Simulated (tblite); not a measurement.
CH9BNPSi: single-point calculation

CH9BNPSi, computed with GFN1-xTB, R-SCC (tblite 0.8.0).

The geometry: force field.

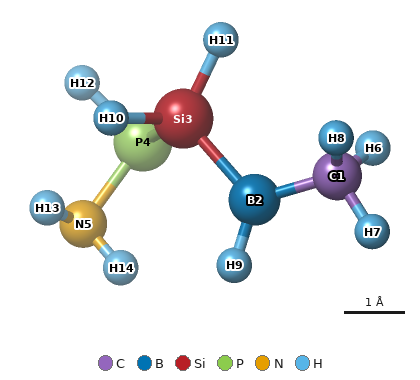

Figure 1. The structure as given in the input (ball-and-stick view, seen at a tilt; atoms are numbered from 1 in the order of the input).

Results in brief

```csv
quantity,value
outcome,converged
total energy,−16.033315 hartree
basis functions,48
largest force,3.316 eV/Å
HOMO,−10.53 eV
LUMO,−8.33 eV
dipole moment,1.72 D
hardware,"1 thread of Intel Xeon @ 2.50GHz (Skylake/Cascade Lake), 189 GiB of memory available, shared host"
peak memory,0.068 GiB
```

Settings chosen away from the usual ones: electronic_temperature. These settings are looser than, or depart from, a standard set-up, so the numbers are not reference values for this system.

Input file (job.py)
```python
# GFN1-xTB single point
import json
import numpy as np
from tblite.interface import Calculator
from tblite.interface import symbols_to_numbers

geometry = """
C     -1.629300     1.772000     0.628800
B     -0.391200     1.114200     0.015400
Si     0.192700    -0.576700     0.720400
P      0.261400    -2.102700    -0.865700
N      1.623500    -1.491500    -1.768200
H     -2.553000     1.160700     0.499200
H     -1.843800     2.769700     0.082200
H     -1.478400     2.048300     1.687100
H      0.204500     1.638700    -0.833200
H      1.596800    -0.426500     1.272200
H     -0.673800    -0.992700     1.850400
H      0.967600    -3.075000    -0.075400
H      2.359500    -1.343600    -1.088400
H      1.350500    -0.524200    -2.095800
"""
lines = [l.split() for l in geometry.strip().splitlines()]
symbols = [l[0] for l in lines]
numbers = np.array(symbols_to_numbers(symbols))
positions = np.array([l[1:4] for l in lines], float) / 0.52917721

calc = Calculator("GFN1-xTB", numbers, positions, charge=0, uhf=0)
calc.set("temperature", 4000 * 3.166811563e-6)  # kB T in hartree
wfn = calc.singlepoint()

print(f"E(total): {wfn.get('energy') * 2625.4996:.8f} kJ/mol")
eps = np.atleast_2d(wfn.get("orbital-energies")) * 27.211386
occ = np.atleast_2d(wfn.get("orbital-occupations"))
filled = occ.sum(axis=0) if eps.shape[0] == 1 else occ[0]
homo = np.nonzero(filled > 0.5)[0].max()
print(f"HOMO {eps[0, homo]:.4f} eV")
if homo + 1 < eps.shape[1]:
    print(f"LUMO {eps[0, homo + 1]:.4f} eV, gap {eps[0, homo + 1] - eps[0, homo]:.4f} eV")
mu = wfn.get("dipole") * 2.541746
print(f"|mu|: {np.linalg.norm(mu):.4f} D, components " + " ".join(f"{c:.4f}" for c in mu))
q = wfn.get("charges")
print("Charges:", " ".join(f"{s}{i + 1}={c:+.4f}" for i, (s, c) in enumerate(zip(symbols, q))))
out = {k: np.asarray(wfn.get(k)).tolist() for k in ("energy", "gradient", "charges", "dipole", "orbital-energies", "orbital-occupations")}
out.update(symbols=symbols, positions=(positions * 0.529177210903).tolist())
json.dump(out, open("results.json", "w"))
```

Launch command:
```bash
python job.py
```

Output
```
------------------------------------------------------------
  cycle        total energy    energy error   density error
------------------------------------------------------------
      1     -15.98572167368  -1.6140994E+01   4.8066054E-01
      2     -16.01571689407  -2.9995220E-02   2.6205345E-01
      3     -15.83748786688   1.7822903E-01   1.7896632E-01
      4     -16.02183714136  -1.8434927E-01   4.1507296E-02
      5     -16.03321688988  -1.1379749E-02   7.2932583E-03
      6     -16.03328812513  -7.1235255E-05   3.3885957E-03
      7     -16.03331148071  -2.3355580E-05   1.1415547E-03
      8     -16.03331395175  -2.4710400E-06   4.7981554E-04
      9     -16.03331451263  -5.6087845E-07   1.2165938E-04
     10     -16.03331454530  -3.2671455E-08   2.0450758E-05
     11     -16.03331454687  -1.5641390E-09   5.5478368E-06
------------------------------------------------------------

 total:                                   0.025 sec
E(total): -42095.46092947 kJ/mol
HOMO -10.5305 eV
LUMO -8.3317 eV, gap 2.1988 eV
|mu|: 1.7203 D, components 0.2176 1.5362 0.7432
Charges: C1=-0.1505 B2=+0.1089 Si3=+0.0979 P4=+0.0480 N5=-0.4305 H6=+0.0466 H7=+0.0193 H8=+0.0508 H9=-0.0747 H10=-0.0815 H11=-0.0760 H12=+0.0330 H13=+0.2091 H14=+0.1997
```

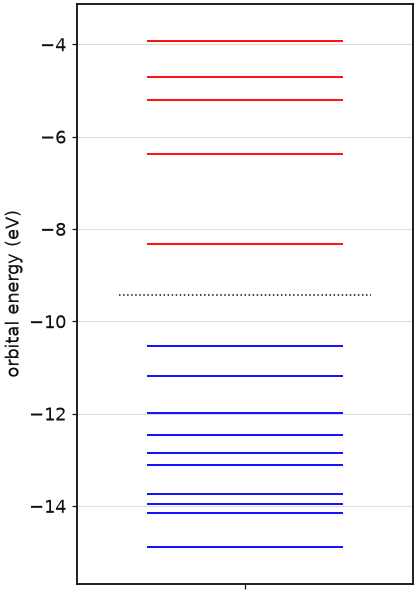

Figure 2. Orbital energies near the frontier; the dotted line parts filled from empty levels, and levels within 0.02 eV of each other stand side by side. Highest filled −10.53 eV, lowest empty −8.33 eV, 2.20 eV apart.

Time and hardware: the tblite run behind this (14 atoms in its input) took 0.35 s on one thread of Intel Xeon at 2.5 GHz (Skylake/Cascade Lake). The machine was shared, so the time is rough.
